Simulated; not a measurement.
# Transmission past a defect: (2,2) C nanotube, N in place of one C, part 3 of 5

Wanted: the relaxed defect and the transmission past it, beside the channels of the perfect wire.

DFT PBE, plane waves, PAW; relaxation of a wire's period (the session's first sound run).

So far. Step 2 (The relaxed wire): The cell's length comes to 2.582 Å with spin left out. Step 3 (Bands of the perfect wire): At the computed energy nearest the Fermi level there are 2 channels a spin.

**4. Relaxing the junction**

This step: DFT PBE, plane waves, PAW; relaxation of a junction in a wire, ends held.

System of this step: (2,2) C nanotube, N in place of one C. The cell holds 72 atoms: 71 C and 1 N. Its edges and angles: a = 9.512 Å, b = 9.512 Å, c = 23.241 Å, α = 90.0°, β = 90.0°, γ = 90.0°. Regions: held atoms, 48 atoms (48 C); free atoms, 24 atoms (23 C and 1 N). Vacuum lies along a and b. The structure's axis is c.

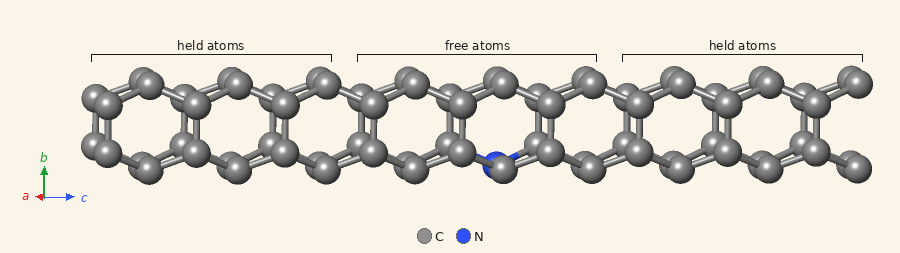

The cell of this step (carbon grey, nitrogen blue).

24 atoms at the defect are free to relax, while 48 stay where the perfect wire has them, so that the ends still repeat as a lead. The cutoff is set under the files' recommended one to save time.

Input file input.yaml:

```yaml
crystal:
  lattice:
    - [9.512, 0.0, 0.0]
    - [0.0, 9.512, 0.0]
    - [0.0, 0.0, 23.241208054]
  atoms:
    - { symbol: C, position: [0.623207161, 0.582076958, 0.0] }
    - { symbol: C, position: [0.634051142, 0.436873265, 0.0] }
    - { symbol: C, position: [0.417923042, 0.623207161, 0.055555556] }
    - { symbol: C, position: [0.563126735, 0.634051142, 0.055555556] }
    - { symbol: C, position: [0.436873265, 0.365948858, 0.055555556] }
    - { symbol: C, position: [0.582076958, 0.376792839, 0.055555556] }
    - { symbol: C, position: [0.365948858, 0.563126735, 0.0] }
    - { symbol: C, position: [0.376792839, 0.417923042, 0.0] }
    - { symbol: C, position: [0.623207161, 0.582076958, 0.111111111] }
    - { symbol: C, position: [0.634051142, 0.436873265, 0.111111111] }
    - { symbol: C, position: [0.417923042, 0.623207161, 0.166666667] }
    - { symbol: C, position: [0.563126735, 0.634051142, 0.166666667] }
    - { symbol: C, position: [0.436873265, 0.365948858, 0.166666667] }
    - { symbol: C, position: [0.582076958, 0.376792839, 0.166666667] }
    - { symbol: C, position: [0.365948858, 0.563126735, 0.111111111] }
    - { symbol: C, position: [0.376792839, 0.417923042, 0.111111111] }
    - { symbol: C, position: [0.623207161, 0.582076958, 0.222222222] }
    - { symbol: C, position: [0.634051142, 0.436873265, 0.222222222] }
    - { symbol: C, position: [0.417923042, 0.623207161, 0.277777778] }
    - { symbol: C, position: [0.563126735, 0.634051142, 0.277777778] }
    - { symbol: C, position: [0.436873265, 0.365948858, 0.277777778] }
    - { symbol: C, position: [0.582076958, 0.376792839, 0.277777778] }
    - { symbol: C, position: [0.365948858, 0.563126735, 0.222222222] }
    - { symbol: C, position: [0.376792839, 0.417923042, 0.222222222] }
    - { symbol: C, position: [0.623207161, 0.582076958, 0.333333333] }
    - { symbol: C, position: [0.634051142, 0.436873265, 0.333333333] }
    - { symbol: C, position: [0.417923042, 0.623207161, 0.388888889] }
    - { symbol: C, position: [0.563126735, 0.634051142, 0.388888889] }
    - { symbol: C, position: [0.436873265, 0.365948858, 0.388888889] }
    - { symbol: C, position: [0.582076958, 0.376792839, 0.388888889] }
    - { symbol: C, position: [0.365948858, 0.563126735, 0.333333333] }
    - { symbol: C, position: [0.376792839, 0.417923042, 0.333333333] }
    - { symbol: C, position: [0.623207161, 0.582076958, 0.444444444] }
    - { symbol: C, position: [0.634051142, 0.436873265, 0.444444444] }
    - { symbol: C, position: [0.417923042, 0.623207161, 0.5] }
    - { symbol: C, position: [0.563126735, 0.634051142, 0.5] }
    - { symbol: C, position: [0.436873265, 0.365948858, 0.5] }
    - { symbol: "N", position: [0.582076958, 0.376792839, 0.5], spin: 0.3 }
    - { symbol: C, position: [0.365948858, 0.563126735, 0.444444444] }
    - { symbol: C, position: [0.376792839, 0.417923042, 0.444444444] }
    - { symbol: C, position: [0.623207161, 0.582076958, 0.555555556] }
    - { symbol: C, position: [0.634051142, 0.436873265, 0.555555556] }
    - { symbol: C, position: [0.417923042, 0.623207161, 0.611111111] }
    - { symbol: C, position: [0.563126735, 0.634051142, 0.611111111] }
    - { symbol: C, position: [0.436873265, 0.365948858, 0.611111111] }
    - { symbol: C, position: [0.582076958, 0.376792839, 0.611111111] }
    - { symbol: C, position: [0.365948858, 0.563126735, 0.555555556] }
    - { symbol: C, position: [0.376792839, 0.417923042, 0.555555556] }
    - { symbol: C, position: [0.623207161, 0.582076958, 0.666666667] }
    - { symbol: C, position: [0.634051142, 0.436873265, 0.666666667] }
    - { symbol: C, position: [0.417923042, 0.623207161, 0.722222222] }
    - { symbol: C, position: [0.563126735, 0.634051142, 0.722222222] }
    - { symbol: C, position: [0.436873265, 0.365948858, 0.722222222] }
    - { symbol: C, position: [0.582076958, 0.376792839, 0.722222222] }
    - { symbol: C, position: [0.365948858, 0.563126735, 0.666666667] }
    - { symbol: C, position: [0.376792839, 0.417923042, 0.666666667] }
    - { symbol: C, position: [0.623207161, 0.582076958, 0.777777778] }
    - { symbol: C, position: [0.634051142, 0.436873265, 0.777777778] }
    - { symbol: C, position: [0.417923042, 0.623207161, 0.833333333] }
    - { symbol: C, position: [0.563126735, 0.634051142, 0.833333333] }
    - { symbol: C, position: [0.436873265, 0.365948858, 0.833333333] }
    - { symbol: C, position: [0.582076958, 0.376792839, 0.833333333] }
    - { symbol: C, position: [0.365948858, 0.563126735, 0.777777778] }
    - { symbol: C, position: [0.376792839, 0.417923042, 0.777777778] }
    - { symbol: C, position: [0.623207161, 0.582076958, 0.888888889] }
    - { symbol: C, position: [0.634051142, 0.436873265, 0.888888889] }
    - { symbol: C, position: [0.417923042, 0.623207161, 0.944444444] }
    - { symbol: C, position: [0.563126735, 0.634051142, 0.944444444] }
    - { symbol: C, position: [0.436873265, 0.365948858, 0.944444444] }
    - { symbol: C, position: [0.582076958, 0.376792839, 0.944444444] }
    - { symbol: C, position: [0.365948858, 0.563126735, 0.888888889] }
    - { symbol: C, position: [0.376792839, 0.417923042, 0.888888889] }
magnetization:
  spin_polarized: true
kpoints:
  mp_grid: { grid: [1, 1, 1] }
scf:
  occupations: { method: fermi_dirac, width: 0.1 }
hamiltonian:
  xc: pbe
relax:
  constraints:
    - { sites: [0, 1, 2, 3, 4, 5, 6, 7, 8, 9, 10, 11, 12, 13, 14, 15, 16, 17, 18, 19, 20, 21, 22, 23, 48, 49, 50, 51, 52, 53, 54, 55, 56, 57, 58, 59, 60, 61, 62, 63, 64, 65, 66, 67, 68, 69, 70, 71] }
  f_tol: 0.07
  max_steps: 30
basis:
  ecutwfc: "340 eV"
```

On the command line:

```
dft run input.yaml --threads 8 --pin off --max-ram 16384MiB --backend cpu --events-out ev --progress --plain --runs-dir out
```

Numbers of over 12 decimals in the logs are rounded to 6 here.

The log of the run:

```text
[...]
Warning: crystal.symmetry: narrowed to the stabiliser of the relax constraints — unitary ops 2 → 1; lowered at sites 24, 25, 30, 31, 48, 49, 54, 55 (the operations that carried what is held of a site onto what its image site leaves free; the constrained walk keeps no symmetry that its constraints do not admit)
[...]
Crystal: 72 atoms, lattice volume = 2102.821 Å³
Basis set: ecut = 340 eV, 29909 PW (Γ), exchange–correlation on 120×120×288 points (8 copies of the dense FFT grid, shifted against one another)
Bands: 217, of which v1, the nominal top of the filled ones, is band 145 counted from 1 (144 counted from 0)
Symmetry: 1 space group operations
k-points: 1
[...]
Starting moments: Σ|m| = 0.3 μB on 1 of 72 sites
[...]
SCF iter   1: F=—  HF=-18156.232106 eV  |F-HF|=—  |Δ(HF+E_count)|=         —  Δρ=3.38e-2 (↑3.37e-2 ↓3.38e-2)  dr2=1.05e2  dr2_m=3.09e-2  M=0.056 μB ∫|m|=0.117 μB  β_m=0.30  ethr=3.10e-3  ⟨swp⟩=10.0  Hψ=2732  notcnv=0  defer=42
[...]
spin=Collinear: Resta preconditioning applied to the charge; magnetization (m = ρ↑ − ρ↓) channel mixes plain (no charge-response kernel on spin).
SCF iter   2: F=—  HF=-18133.067063 eV  |F-HF|=—  |Δ(HF+E_count)|=    2.32e1  Δρ=2.19e-2 (↑2.17e-2 ↓2.19e-2)  dr2=5.67e1  dr2_m=2.02e-2  M=0.020 μB ∫|m|=0.082 μB  β_m=0.30  ethr=3.10e-3  ⟨swp⟩=4.5  Hψ=1143  notcnv=0  defer=73
[...]
spin=Collinear: LDOS preconditioning applied to the charge; magnetization (m = ρ↑ − ρ↓) channel mixes plain (no charge-response kernel on spin).
SCF iter   3: F=—  HF=-18125.536555 eV  |F-HF|=—  |Δ(HF+E_count)|=    7.53e0  Δρ=1.38e-2 (↑1.37e-2 ↓1.38e-2)  dr2=2.05e1  dr2_m=9.96e-3  M=0.036 μB ∫|m|=0.108 μB  β_m=0.30  ethr=3.10e-3  ⟨swp⟩=4.0  Hψ=724  notcnv=0  defer=73
[...]
SCF iter   8: F=—  HF=-18120.888681 eV  |F-HF|=—  |Δ(HF+E_count)|=   6.39e-3  Δρ=6.31e-4 (↑4.80e-4 ↓6.31e-4)  dr2=9.43e-2  dr2_m=7.88e-4  M=0.039 μB ∫|m|=0.056 μB  β_m=0.30  ethr=1.22e-4  ⟨swp⟩=1.5  Hψ=435  notcnv=0  defer=74
[...]
spin-set hold released at iteration 8 (site moments contracting): the magnetisation degrees of freedom join the quasi-Newton model from the next iteration; the mixer history was flushed
SCF iter   9: F=—  HF=-18120.893360 eV  |F-HF|=—  |Δ(HF+E_count)|=   4.68e-3  Δρ=4.75e-4 (↑3.47e-4 ↓4.75e-4)  dr2=5.54e-2  dr2_m=4.73e-4  M=0.041 μB ∫|m|=0.054 μB  β_m=0.64  ethr=3.26e-5  ⟨swp⟩=1.0  Hψ=360  notcnv=0  defer=74
[...]
SCF iter  29: F=-18120.908625 eV  HF=-18120.908625 eV  |F-HF|=5.52e-8  |Δ(HF+E_count)|=   1.13e-6  Δρ=1.67e-6 (↑1.65e-6 ↓1.67e-6)  dr2=1.18e-7  dr2_m=4.41e-8  M=0.731 μB ∫|m|=0.927 μB  ethr=4.71e-11  ⟨swp⟩=3.0  Hψ=801  notcnv=0
at 7 of the mixer's solves, the last at iteration 22, it left a direction of its history that read negative out of its fit and stepped the other way along it
SCF 1 converged in 29 iterations: F = -18120.908625 eV  dr2 = 1.18e-7
[...]
relax step   1: F+E_penalty+E_count = -18120.90862459 eV  Δ(F+E_penalty+E_count) = +0.000e0 eV  max|allowed force component| = 1.063e0 eV/Å  Δτ_max = 0.0000 Å  (29 SCF iters, dr2 threshold 1.00e-4 eV, accepted)
[...]
Starting moments: Σ|m| = 0.3 μB on 1 of 72 sites; this step starts from the density that it was given
[...]
SCF iter   8: F=-18121.015169 eV  HF=-18121.015169 eV  |F-HF|=3.23e-8  |Δ(HF+E_count)|=   9.68e-7  Δρ=2.85e-6 (↑2.85e-6 ↓2.84e-6)  dr2=1.81e-7  dr2_m=1.31e-7  M=0.651 μB ∫|m|=0.884 μB  ethr=6.36e-10  ⟨swp⟩=1.0  Hψ=1069  notcnv=0
SCF 2 converged in 8 iterations: F = -18121.015169 eV  dr2 = 1.81e-7
[...]
relax step   2: F+E_penalty+E_count = -18121.01516911 eV  Δ(F+E_penalty+E_count) = -1.065e-1 eV  max|allowed force component| = 7.734e-1 eV/Å  Δτ_max = 0.0348 Å  (8 SCF iters, dr2 threshold 7.06e-5 eV, accepted)
SCF iter   1: F=—  HF=-18121.125502 eV  |F-HF|=—  |Δ(HF+E_count)|=         —  Δρ=1.76e-3 (↑1.75e-3 ↓1.76e-3)  dr2=1.86e-1  dr2_m=4.13e-3  M=0.555 μB ∫|m|=0.847 μB  β_m=0.30  ethr=4.21e-4  ⟨swp⟩=4.0  Hψ=1148  notcnv=0  defer=70
[...]
SCF iter  13: F=-18121.084331 eV  HF=-18121.084331 eV  |F-HF|=6.01e-8  |Δ(HF+E_count)|=   8.96e-7  Δρ=2.74e-6 (↑2.74e-6 ↓2.23e-6)  dr2=8.13e-8  dr2_m=1.03e-7  M=0.318 μB ∫|m|=0.527 μB  ethr=8.77e-11  ⟨swp⟩=1.0  Hψ=1338  notcnv=0
SCF 3 converged in 13 iterations: F = -18121.084331 eV  dr2 = 8.13e-8
relax step   3: F+E_penalty+E_count = -18121.08433097 eV  Δ(F+E_penalty+E_count) = -6.916e-2 eV  max|allowed force component| = 3.204e-1 eV/Å  Δτ_max = 0.0638 Å  (13 SCF iters, dr2 threshold 3.74e-5 eV, accepted)
[...]
relax step   4: F+E_penalty+E_count = -18121.07252458 eV  Δ(F+E_penalty+E_count) = +1.181e-2 eV  max|allowed force component| = 4.991e-1 eV/Å  Δτ_max = 0.0318 Å  (9 SCF iters, dr2 threshold 1.76e-5 eV, rejected (line search))
[...]
relax step   5: F+E_penalty+E_count = -18121.09652902 eV  Δ(F+E_penalty+E_count) = -1.220e-2 eV  max|allowed force component| = 1.278e-1 eV/Å  Δτ_max = 0.0155 Å  (18 SCF iters, accepted)
[...]
relax step   6: F+E_penalty+E_count = -18121.10302505 eV  Δ(F+E_penalty+E_count) = -6.496e-3 eV  max|allowed force component| = 2.576e-1 eV/Å  Δτ_max = 0.0451 Å  (20 SCF iters, accepted)
[...]
relax step   7: F+E_penalty+E_count = -18121.10679955 eV  Δ(F+E_penalty+E_count) = -3.774e-3 eV  max|allowed force component| = 8.344e-2 eV/Å  Δτ_max = 0.0090 Å  (6 SCF iters, dr2 threshold 1.06e-5 eV, accepted)
SCF iter   1: F=—  HF=-18121.108836 eV  |F-HF|=—  |Δ(HF+E_count)|=         —  Δρ=2.79e-4 (↑2.69e-4 ↓2.79e-4)  dr2=5.42e-3  dr2_m=6.77e-6  M=-0.001 μB ∫|m|=0.002 μB  β_m=0.30  ethr=2.00e-5  ⟨swp⟩=3.0  Hψ=843  notcnv=0  defer=70
[...]
SCF iter   7: F=-18121.107967 eV  HF=-18121.107967 eV  |F-HF|=1.35e-8  |Δ(HF+E_count)|=   1.27e-7  Δρ=6.72e-7 (↑6.72e-7 ↓6.71e-7)  dr2=6.62e-8  dr2_m=2.23e-10  M=-0.000 μB ∫|m|=0.001 μB  ethr=3.46e-11  ⟨swp⟩=4.0  Hψ=1289  notcnv=0
[...]
SCF 8 converged in 7 iterations: F = -18121.107967 eV  dr2 = 6.62e-8
relax step   8: F+E_penalty+E_count = -18121.10796714 eV  Δ(F+E_penalty+E_count) = -1.168e-3 eV  max|allowed force component| = 3.334e-2 eV/Å  Δτ_max = 0.0085 Å  (7 SCF iters, accepted)
SCF converged after 7 iterations
Magnetization: -0.0004 μB (144.4998 up, 144.5002 down)
Absolute magnetization: 0.0009 μB (∫|ρ↑−ρ↓|, with the PAW one-centre terms)
[...]
Per-site moments (μB) at R_I (Å): [(8.701563831365596e-7, 0.571322), (-7.71456048065552e-7, 0.571322), (5.795417797434067e-7, 0.571322), (-1.1226588107599827e-6, 0.571322), (8.59132030616996e-7, 0.571322), (-1.2327683797839837e-6, 0.571322), (1.5110697551227509e-6, 0.571322), (-1.6861535531786812e-6, 0.571322), (-1.1399103394391366e-6, 0.571322), (1.567517338336377e-6, 0.571322), (-2.8749739385166157e-6, 0.571322), ( [...]
Free energy (F): -18121.107967 eV
[...]
Internal energy: -18120.414717 eV  (E = F + TS)
E sigma→0 (E₀):  -18120.761342 eV
Entropy (-TS):   -0.693251 eV (-9.628 meV/atom)
Fermi energy:    -0.946370 eV
[...]
--- Forces (eV/Å), atoms counted from 1 ---
  atom   1  C     -0.00884549     0.11006730     0.00112206
  atom   2  C      0.00990217    -0.10926548    -0.00080347
  atom   3  C     -0.11283332    -0.00237578     0.02329628
  atom   4  C      0.09106002     0.00653947    -0.00711137
  atom   5  C     -0.08803404    -0.01023109     0.00235738
  atom   6  C      0.10733733     0.00517527     0.00118523
  atom   7  C     -0.02261131     0.06653041    -0.00201470
  atom   8  C      0.00696479    -0.06902160     0.00071365
  atom   9  C     -0.01036718     0.07481952     0.01281312
  atom  10  C      0.01930221    -0.06818295    -0.00936270
  atom  11  C     -0.14799289    -0.00953921     0.04348930
  atom  12  C      0.13491248     0.01531839     0.01320879
  atom  13  C     -0.14409671    -0.01739923    -0.00835167
  atom  14  C      0.17434503     0.01296830     0.06903149
  atom  15  C     -0.01176159     0.11042679    -0.01826589
  atom  16  C      0.01858949    -0.11521460     0.01501369
  atom  17  C     -0.02824354     0.14700695     0.05124654
  atom  18  C      0.05078380    -0.12539255    -0.03941908
  atom  19  C     -0.22337960     0.03877043     0.11790298
  atom  20  C      0.28714211    -0.06520339     0.22638814
  atom  21  C     -0.24698341     0.03855996     0.25553718
  atom  22  C      0.18481925    -0.05088169     0.37198076
  atom  23  C     -0.03064230     0.11529404    -0.02197906
  atom  24  C      0.01163187    -0.11250857     0.06736631
  atom  25  C     -0.00223131    -0.00403873    -0.00996540
  atom  26  C      0.00550908     0.01656803     0.00742665
  atom  27  C      0.00114615    -0.00563204    -0.01314386
  atom  28  C      0.00977379     0.00050266     0.01887055
  atom  29  C     -0.01442272     0.00436830     0.01353178
  atom  30  C      0.00348768     0.01176700    -0.00419702
  atom  31  C     -0.00407657    -0.00235689     0.01113212
  atom  32  C      0.00269994    -0.00505370    -0.01268153
  atom  33  C      0.00746116    -0.00382252    -0.01711493
  atom  34  C      0.00248240     0.00754381     0.01514167
  atom  35  C     -0.02557877    -0.00848698     0.00216869
  atom  36  C      0.00301541    -0.01212155     0.00149153
  atom  37  C     -0.02107936    -0.03176506    -0.00304697
  atom  38  N      0.03334052    -0.00597104    -0.00248217
  atom  39  C     -0.01494050    -0.00287171     0.00496938
  atom  40  C      0.00859680     0.01463422    -0.00136077
[...]
atom  61  C     -0.14680831    -0.01751390    -0.00172840
  atom  62  C      0.17905615     0.01992501    -0.06321156
  atom  63  C     -0.01877062     0.12783647     0.03083182
  atom  64  C      0.00966841    -0.13488326    -0.03222315
  atom  65  C     -0.00971742     0.07544063    -0.01057132
  atom  66  C      0.01987854    -0.07253036     0.00596078
  atom  67  C     -0.11292072    -0.00315020    -0.01974703
  atom  68  C      0.09119647     0.00722701     0.00444768
  atom  69  C     -0.08653592    -0.01038143    -0.00478134
  atom  70  C      0.10533455     0.00476770     0.00151327
  atom  71  C     -0.01318490     0.10905009     0.01788678
  atom  72  C      0.01733064    -0.11241592    -0.01183900
  max |Σ_I F_I| component: 2.06e-4 eV/Å
--- Relaxed structure (8 steps of the walk, 7 accepted, 0 SCFs on fresh bases) ---
  F+E_penalty+E_count = -18121.10796714 eV   max|allowed force component| = 3.334e-2 eV/Å
  atoms:
    - { symbol: C, position: [0.623207, 0.582077, 0.0] }
    - { symbol: C, position: [0.634051142, 0.436873, 0.0] }
    - { symbol: C, position: [0.417923, 0.623207, 0.055556] }
    - { symbol: C, position: [0.563127, 0.634051142, 0.055556] }
    - { symbol: C, position: [0.436873, 0.365949, 0.055556] }
    - { symbol: C, position: [0.582077, 0.376793, 0.055556] }
    - { symbol: C, position: [0.365949, 0.563127, 0.0] }
    - { symbol: C, position: [0.376793, 0.417923, 0.0] }
    - { symbol: C, position: [0.623207, 0.582077, 0.111111] }
    - { symbol: C, position: [0.634051142, 0.436873, 0.111111] }
    - { symbol: C, position: [0.417923, 0.623207, 0.166667] }
    - { symbol: C, position: [0.563127, 0.634051142, 0.166667] }
    - { symbol: C, position: [0.436873, 0.365949, 0.166667] }
    - { symbol: C, position: [0.582077, 0.376793, 0.166667] }
    - { symbol: C, position: [0.365949, 0.563127, 0.111111] }
    - { symbol: C, position: [0.376793, 0.417923, 0.111111] }
    - { symbol: C, position: [0.623207, 0.582077, 0.222222] }
    - { symbol: C, position: [0.634051142, 0.436873, 0.222222] }
    - { symbol: C, position: [0.417923, 0.623207, 0.277778] }
    - { symbol: C, position: [0.563127, 0.634051142, 0.277778] }
    - { symbol: C, position: [0.436873, 0.365949, 0.277778] }
    - { symbol: C, position: [0.582077, 0.376793, 0.277778] }
    - { symbol: C, position: [0.365949, 0.563127, 0.222222] }
    - { symbol: C, position: [0.376793, 0.417923, 0.222222] }
    - { symbol: C, position: [0.622715, 0.581146, 0.333869] }
    - { symbol: C, position: [0.633689, 0.435691, 0.334010] }
    - { symbol: C, position: [0.416908, 0.627016, 0.389411] }
    - { symbol: C, position: [0.563913, 0.633700, 0.389517] }
    - { symbol: C, position: [0.435466, 0.369222, 0.389870] }
    - { symbol: C, position: [0.581544, 0.374688, 0.390275] }
    - { symbol: C, position: [0.366215, 0.564187, 0.333432] }
    - { symbol: C, position: [0.376763, 0.418976, 0.333664] }
    - { symbol: C, position: [0.621863, 0.582186, 0.445651] }
    - { symbol: C, position: [0.628381, 0.437333, 0.446256] }
    - { symbol: C, position: [0.413970, 0.635546, 0.500161] }
    - { symbol: C, position: [0.561570, 0.635406, 0.500181] }
    - { symbol: C, position: [0.432681, 0.373808, 0.500193] }
    - { symbol: N, position: [0.586429, 0.362433, 0.500236] }
    - { symbol: C, position: [0.365774, 0.570143, 0.444937] }
    - { symbol: C, position: [0.375279, 0.422571, 0.445473] }
    - { symbol: C, position: [0.621991, 0.582637, 0.554721] }
[...]
- { symbol: C, position: [0.436873, 0.365949, 0.833333] }
    - { symbol: C, position: [0.582077, 0.376793, 0.833333] }
    - { symbol: C, position: [0.365949, 0.563127, 0.777778] }
    - { symbol: C, position: [0.376793, 0.417923, 0.777778] }
    - { symbol: C, position: [0.623207, 0.582077, 0.888889] }
    - { symbol: C, position: [0.634051142, 0.436873, 0.888889] }
    - { symbol: C, position: [0.417923, 0.623207, 0.944444] }
    - { symbol: C, position: [0.563127, 0.634051142, 0.944444] }
    - { symbol: C, position: [0.436873, 0.365949, 0.944444] }
    - { symbol: C, position: [0.582077, 0.376793, 0.944444] }
    - { symbol: C, position: [0.365949, 0.563127, 0.888889] }
    - { symbol: C, position: [0.376793, 0.417923, 0.888889] }
```

Elapsed: 97 s, on 8 threads of Arm Neoverse V2, shared host; peak memory 2.1 GiB.

(Continued in part 4 of 5.)

[Logs are printed without paths, hosts, clocks, repeated set-up lines and the standing remarks that a program may print on its own settings, such as how far it seeks lower states.]

[Hosts, paths, dates, database ids (printed as entryN), source tags and the programs' standing remarks are cut or masked in the printed files.]
